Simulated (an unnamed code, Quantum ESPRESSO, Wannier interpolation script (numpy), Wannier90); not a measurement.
# Berry curvature and Hall response of 1T CrFI monolayer, part 2 of 3

How large a transverse current does the Berry curvature of 1T CrFI monolayer drive, and how does it follow the filling?

Quantum ESPRESSO and Wannier90; PBE, plane waves, spinors with spin–orbit coupling; Wannier interpolation.

So far. Step 4 (SCF on spinors): The run ends ferromagnetic, in the typed pattern.

### Step 8. Subspace and localisation

Level of this step: PBE plane-wave DFT on spinors with spin-orbit coupling, PseudoDojo norm-conserving fully relativistic potentials; Wannier functions (Wannier90).

Wannier90 first disentangles the subspace, then fixes the gauge.

w.win reads:

```
num_wann = 28
num_bands = 94
exclude_bands = 1-8
dis_win_max = 18.67
dis_froz_max = 2.79
dis_num_iter = 200
dis_conv_tol = 1e-7
dis_mix_ratio = 0.8
num_iter = 200
conv_tol = 1e-6
conv_window = 4
num_print_cycles = 50
guiding_centres = true
spinors = true
spn_formatted = true
write_u_matrices = true
begin projections
f=-0.000000,-0.000000,0.521050:s;d
f=0.333333,0.666667,0.569892:s;p
f=0.666667,0.333333,0.409059:s;p
end projections
begin unit_cell_cart
ang
 3.71438687 -0.00000000 0.00000000
 -1.85719344 3.21675339 -0.00000000
 0.00000000 -0.00000000 15.87000000
end unit_cell_cart
begin atoms_frac
Cr -0.00000000 -0.00000000 0.52104952
F 0.33333333 0.66666667 0.56989173
I 0.66666667 0.33333333 0.40905875
end atoms_frac
mp_grid = 4 4 1
begin kpoints
 0.0000000000 0.0000000000 0.0000000000
 0.0000000000 0.2500000000 0.0000000000
 0.0000000000 0.5000000000 0.0000000000
 ... (the rest of the uniform mesh)
end kpoints
```

Command:

```console
OMP_NUM_THREADS=1 mpirun -n 4 wannier90.x w > wannier90.out
```

What it wrote:

```text
[excerpt: banners, tables of k-points and intermediate centres left out]
                                    SYSTEM
                                    ------
                              Lattice Vectors (Ang)
                    a_1     3.714387  -0.000000   0.000000
                    a_2    -1.857193   3.216753  -0.000000
                    a_3     0.000000  -0.000000  15.870000
                   Unit Cell Volume:     189.61899  (Ang^3)
                        Reciprocal-Space Vectors (Ang^-1)
                    b_1     1.691581   0.976635   0.000000
                    b_2     0.000000   1.953269   0.000000
                    b_3     0.000000   0.000000   0.395916
 *----------------------------------------------------------------------------*
 |   Site       Fractional Coordinate          Cartesian Coordinate (Ang)     |
 +----------------------------------------------------------------------------+
 | cr   1   0.00000   0.00000   0.52105   |    0.00000   0.00000   8.26906    |
 | f    1   0.33333   0.66667   0.56989   |   -0.00000   2.14450   9.04418    |
 | i    1   0.66667   0.33333   0.40906   |    1.85719   1.07225   6.49176    |
 *----------------------------------------------------------------------------*
                                ------------
                                K-POINT GRID
                                ------------
             Grid size =  4 x  4 x  1      Total points =   16
 *---------------------------------- MAIN ------------------------------------*
 |  Number of Wannier Functions               :                28             |
 |  Number of Objective Wannier Functions     :                28             |
[... cut ...]
[... further iterations ...]
    100    -0.921E-03     0.0431273780       30.3047019754       1.65  <-- CONV
    150    -0.125E-02     0.0463607389       30.2309554589       1.83  <-- CONV
    200    -0.134E-03     0.0158557268       30.2144955640       2.01  <-- CONV
 Final State
  WF centre and spread    1  ( -0.000012,  0.000390, -6.578443 )     2.86410733
  WF centre and spread    2  (  0.000068,  0.002791, -6.384555 )     1.96290526
  WF centre and spread    3  ( -0.000009,  0.003205, -7.664839 )     0.79992494
  WF centre and spread    4  (  0.001066,  0.042935, -7.802809 )     1.31742472
  WF centre and spread    5  ( -0.000012,  0.008481, -7.626991 )     0.73904407
  WF centre and spread    6  ( -0.001399,  0.029754, -7.665651 )     1.22147777
  WF centre and spread    7  ( -0.000011, -0.009630, -7.627046 )     0.73911095
  WF centre and spread    8  (  0.000115, -0.066715, -7.672753 )     1.22774714
  WF centre and spread    9  ( -0.000098, -0.026911, -7.621025 )     0.71550008
  WF centre and spread   10  (  0.000389, -0.021492, -7.671570 )     1.19379307
  WF centre and spread   11  (  0.000091,  0.024292, -7.620919 )     0.71535743
  WF centre and spread   12  ( -0.000181,  0.011603, -7.670887 )     1.20026651
  WF centre and spread   13  ( -0.063651,  2.191043, -6.567510 )     0.42881668
  WF centre and spread   14  ( -0.055012,  2.093216, -6.562638 )     0.41481233
  WF centre and spread   15  ( -0.140243,  2.336966, -7.008731 )     0.45246020
  WF centre and spread   16  ( -0.136946,  1.952043, -7.004880 )     0.42505460
  WF centre and spread   17  (  0.282402,  2.175975, -6.881715 )     0.45775565
  WF centre and spread   18  (  0.280081,  2.124751, -6.888041 )     0.42118169
  WF centre and spread   19  ( -0.077363,  1.873153, -6.918141 )     0.45360859
  WF centre and spread   20  ( -0.087289,  2.408912, -6.910304 )     0.42036390
  WF centre and spread   21  (  1.856921,  1.072565,  5.909295 )     1.56845742
  WF centre and spread   22  (  1.867511,  1.065145,  5.921024 )     1.50366402
  WF centre and spread   23  (  2.360503,  0.781642,  6.729166 )     1.48508876
  WF centre and spread   24  (  2.302656,  0.749885,  6.718334 )     1.50575608
  WF centre and spread   25  (  1.354021,  0.781615,  6.729590 )     1.48503214
  WF centre and spread   26  (  1.348267,  0.848761,  6.698651 )     1.50578667
  WF centre and spread   27  (  1.857242,  1.653274,  6.729762 )     1.48493937
  WF centre and spread   28  (  1.909716,  1.625697,  6.699289 )     1.50505815
  Sum of centres and spreads ( 14.858824, 25.733348,-92.214339 )    30.21449552
         Spreads (Ang^2)       Omega I      =    25.765369061
        ================       Omega D      =     0.025896869
                               Omega OD     =     4.423229634
    Final Spread (Ang^2)       Omega Total  =    30.214495564
 Writing checkpoint file w.chk... done
 *---------------------------------------------------------------------------*
 |                               PLOTTING                                    |
 *---------------------------------------------------------------------------*
 *===========================================================================*
 *===========================================================================*
 All done: wannier90 exiting
```

Hardware: 4 MPI ranks of Arm Neoverse V2, shared host.

Numbers from this step:

- gauge-invariant spread: 25.77 Å²
- diagonal spread: 0.02590 Å²
- off-diagonal spread: 4.423 Å²
- total spread: 30.21 Å²

### Step 9. Check of the interpolation

Before any sum the model is held against the path.

w.win reads:

```
(the same file with)
geninterp = true
```

Command:

```console
OMP_NUM_THREADS=1 postw90.x w > geninterp.out
```

What it wrote:

```text
[excerpt: banners, tables of k-points and intermediate centres left out]
                                    SYSTEM
                                    ------
                              Lattice Vectors (Ang)
                    a_1     3.714387  -0.000000   0.000000
                    a_2    -1.857193   3.216753  -0.000000
                    a_3     0.000000  -0.000000  15.870000
                   Unit Cell Volume:     189.61899  (Ang^3)
                        Reciprocal-Space Vectors (Ang^-1)
                    b_1     1.691581   0.976635   0.000000
                    b_2     0.000000   1.953269   0.000000
                    b_3     0.000000   0.000000   0.395916
 *----------------------------------------------------------------------------*
 |   Site       Fractional Coordinate          Cartesian Coordinate (Ang)     |
 +----------------------------------------------------------------------------+
 | cr   1   0.00000   0.00000   0.52105   |    0.00000   0.00000   8.26906    |
 | f    1   0.33333   0.66667   0.56989   |   -0.00000   2.14450   9.04418    |
 | i    1   0.66667   0.33333   0.40906   |    1.85719   1.07225   6.49176    |
 *----------------------------------------------------------------------------*
 *-------------------------------- POSTW90 -----------------------------------*
 |  Number of Wannier Functions               :                28             |
 |  Number of electrons per state             :                 1             |
 |  Scissor shift applied to conduction bands :             0.000             |
 |  Number of valence bands                   :       not defined             |
 |  Fermi energy (eV)                         :             0.000             |
 |  Output verbosity (1=low, 5=high)          :                 1             |
[... cut ...]
 *----------------------------------------------------------------------------*
 *----------------------------------------------------------------------------*
 *------------------------Generic Band Interpolation--------------------------*
 |  Compute Properties at given k-points      :                 T             |
 |  Calculate band gradients                  :                 F             |
 |  Write data into a single file             :                 T             |
 *----------------------------------------------------------------------------*
 *---------------------------------- K-MESH ----------------------------------*
 +----------------------------------------------------------------------------+
 |                    Distance to Nearest-Neighbour Shells                    |
 |                    ------------------------------------                    |
 |          Shell             Distance (Ang^-1)          Multiplicity         |
 |          -----             -----------------          ------------         |
 +----------------------------------------------------------------------------+
 | The b-vectors are chosen automatically                                     |
 | The following shells are used:                       1,  2                 |
 +----------------------------------------------------------------------------+
 |                        Shell   # Nearest-Neighbours                        |
 |                        -----   --------------------                        |
 |                          1               2                                 |
 |                          2               6                                 |
 +----------------------------------------------------------------------------+
 | Completeness relation is fully satisfied [Eq. (B1), PRB 56, 12847 (1997)]  |
 +----------------------------------------------------------------------------+
 |                  b_k Vectors (Ang^-1) and Weights (Ang^2)                  |
 |                  ----------------------------------------                  |
 |            No.         b_k(x)      b_k(y)      b_k(z)        w_b           |
 |            ---        --------------------------------     --------        |
 +----------------------------------------------------------------------------+
 |                           b_k Directions (Ang^-1)                          |
 |                           -----------------------                          |
 |            No.           x           y           z                         |
 |            ---        --------------------------------                     |
 +----------------------------------------------------------------------------+
 Reading restart information from file w.chk :
 written on   at 21:24:25 ... done
 *---------------------------------------------------------------------------*
 |                      Generic Band Interpolation routines                  |
 *---------------------------------------------------------------------------*
 |                                All done.                                  |
 *---------------------------------------------------------------------------*
 *===========================================================================*
 *===========================================================================*
 All done: postw90 exiting
```

On 1 MPI rank.

Wannier model against the run's bands. Electronic bands along the path, in eV, zero at the Fermi level; # counts the bands kept:

```
point    #13    #14    #15    #16   #17   #18   #19   #20
    Γ  -1.48  -1.36  -1.15   0.37  0.73  1.48  2.02  2.22
    M  -1.50  -1.21  -1.14  -0.02  0.20  1.78  2.63  2.86
    K  -1.46  -1.18  -1.01  -0.69  0.37  2.23  2.35  2.63
    Γ  -1.48  -1.36  -1.15   0.37  0.73  1.48  2.02  2.22
```

The same for DFT:

```
point    #13    #14    #15    #16   #17   #18   #19   #20
    Γ  -1.48  -1.36  -1.15   0.37  0.73  1.48  2.02  2.22
    M  -1.50  -1.21  -1.14  -0.02  0.20  1.78  2.63  2.86
    K  -1.47  -1.19  -1.01  -0.66  0.42  2.21  2.37  2.60
    Γ  -1.48  -1.36  -1.15   0.37  0.73  1.48  2.02  2.22
```

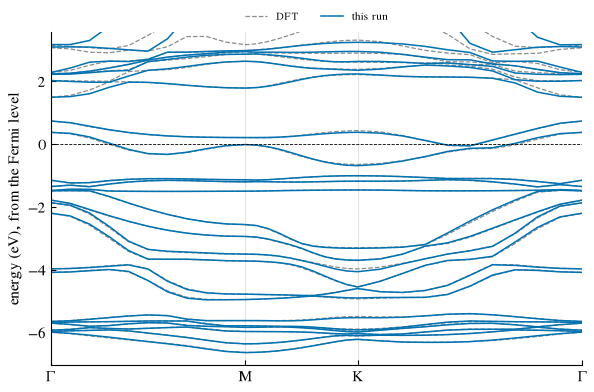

Electronic bands along the path; dashed: DFT.

Numbers from this step:

- miss along the path near the Fermi energy, r.m.s.: 0.0135 eV
- miss along the path near the Fermi energy, largest: 0.0526 eV

### Step 10. Hall conductivity by postw90

postw90 sums the same curvature point by point at zero temperature, here on a coarse mesh as a check of size and sign.

w.win reads:

```
(the same file with)
berry = true
berry_task = ahc
berry_kmesh = 48 48 1
berry_curv_adpt_kmesh = 3
berry_curv_adpt_kmesh_thresh = 100
fermi_energy_min = -1.2130
fermi_energy_max = 0.7870
fermi_energy_step = 0.1
```

Command:

```console
OMP_NUM_THREADS=1 mpirun -n 4 postw90.x w > ahc.out
```

What it wrote:

```text
[excerpt: banners, tables of k-points and intermediate centres left out]
                                    SYSTEM
                                    ------
                              Lattice Vectors (Ang)
                    a_1     3.714387  -0.000000   0.000000
                    a_2    -1.857193   3.216753  -0.000000
                    a_3     0.000000  -0.000000  15.870000
                   Unit Cell Volume:     189.61899  (Ang^3)
                        Reciprocal-Space Vectors (Ang^-1)
                    b_1     1.691581   0.976635   0.000000
                    b_2     0.000000   1.953269   0.000000
                    b_3     0.000000   0.000000   0.395916
 *----------------------------------------------------------------------------*
 |   Site       Fractional Coordinate          Cartesian Coordinate (Ang)     |
 +----------------------------------------------------------------------------+
 | cr   1   0.00000   0.00000   0.52105   |    0.00000   0.00000   8.26906    |
 | f    1   0.33333   0.66667   0.56989   |   -0.00000   2.14450   9.04418    |
 | i    1   0.66667   0.33333   0.40906   |    1.85719   1.07225   6.49176    |
 *----------------------------------------------------------------------------*
 *-------------------------------- POSTW90 -----------------------------------*
 |  Number of Wannier Functions               :                28             |
 |  Number of electrons per state             :                 1             |
 |  Scissor shift applied to conduction bands :             0.000             |
 |  Number of valence bands                   :       not defined             |
 |  Fermi energy     :      21 steps from   -1.213 to    0.787 eV             |
 |  Output verbosity (1=low, 5=high)          :                 1             |
[... cut ...]
 ==========    -0.4709     0.2830    21.6467
 Fermi energy (ev):   -0.2130
  Points triggering refinement:    0( 0.00%)
 AHC (S/cm)       x          y          z
 ==========     0.3789    -0.6493    35.9644
 Fermi energy (ev):   -0.1130
  Points triggering refinement:    0( 0.00%)
 AHC (S/cm)       x          y          z
 ==========     0.2428    -0.2886   -52.7905
 Fermi energy (ev):   -0.0130
  Points triggering refinement:    0( 0.00%)
 AHC (S/cm)       x          y          z
 ==========    -0.2811    -1.7119   -96.6547
 Fermi energy (ev):    0.0870
  Points triggering refinement:    0( 0.00%)
 AHC (S/cm)       x          y          z
 ==========    -0.1119     0.6298  -137.5580
 Fermi energy (ev):    0.1870
  Points triggering refinement:    0( 0.00%)
 AHC (S/cm)       x          y          z
 ==========    -0.0961     0.1659  -111.2305
 Fermi energy (ev):    0.2870
  Points triggering refinement:    0( 0.00%)
 AHC (S/cm)       x          y          z
 ==========    -0.0539     0.2787   -61.2229
 Fermi energy (ev):    0.3870
  Points triggering refinement:    0( 0.00%)
 AHC (S/cm)       x          y          z
 ==========    -0.0239     0.6964   -16.2145
 Fermi energy (ev):    0.4870
  Points triggering refinement:    0( 0.00%)
 AHC (S/cm)       x          y          z
 ==========    -0.0047     0.0979    -0.1629
 Fermi energy (ev):    0.5870
  Points triggering refinement:    0( 0.00%)
 AHC (S/cm)       x          y          z
 ==========    -0.0000    -0.0000     0.0000
 Fermi energy (ev):    0.6870
  Points triggering refinement:    0( 0.00%)
 AHC (S/cm)       x          y          z
 ==========    -0.0000    -0.0000     0.0000
 Fermi energy (ev):    0.7870
  Points triggering refinement:    0( 0.00%)
 AHC (S/cm)       x          y          z
 ==========    -0.0000    -0.0000     0.0000
 *===========================================================================*
 *===========================================================================*
 All done: postw90 exiting
```

On 4 MPI ranks.

T = 0 K, mesh [48, 48, 1]. Anomalous Hall conductivity, xy against shift of the Fermi energy, zero at the Fermi energy typed for the model:

```
shift of the Fermi energy (eV)  anomalous Hall conductivity, xy (e²/h)
                        -1.000                                   0.002
                        -0.900                                       0
                        -0.800                                       0
                        -0.700                                       0
                        -0.600                                   0.013
                        -0.500                                    0.02
                        -0.400                                   0.029
                        -0.300                                   0.058
                        -0.200                                   0.725
                        -0.100                                   0.088
                         0.000                                   0.147
                         0.100                                  -0.216
                         0.200                                  -0.396
                         0.300                                  -0.564
                         0.400                                  -0.456
                         0.500                                  -0.251
                         0.600                                  -0.066
                         0.700                                  -0.001
                         0.800                                       0
                         0.900                                       0
                         1.000                                       0
```

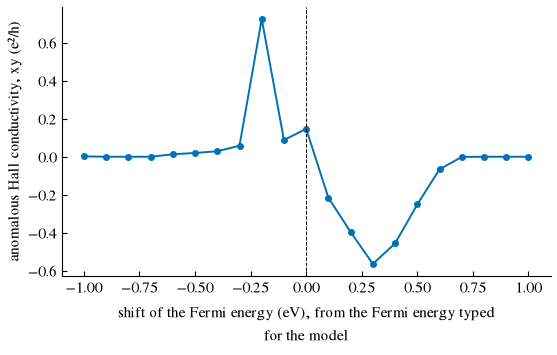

Anomalous Hall conductivity, xy, plotted against shift of the Fermi energy.

The scan is centred on the Fermi energy typed for the model. At zero temperature and on this coarse mesh it is a rough check: at zero shift it gives 0.147 against -0.011 from the script's dense sum, whose Fermi energy is moved by +40 meV, the other sign, so this small value isn't confirmed.

(Part 2 of 3 ends here.)

[Logs and program files are shortened in this print: banners, set-up blocks, solver, clock and traceback lines can be left out without a mark of their own.]

[Logs are printed without paths, hosts, clocks, repeated set-up lines and the standing remarks that a program may print on its own settings, such as how far it seeks lower states.]

[Hosts, paths, dates, database ids (printed as entryN), source tags and the programs' standing remarks are cut or masked in the printed files.]

[Where a cell is said to come from a database of computed structures, the database is the Materials Project.]

[Lattice constants of own cells that a recipe calls measured were typed without a cited source.]

[This study's Quantum ESPRESSO runs used version 7.5.]
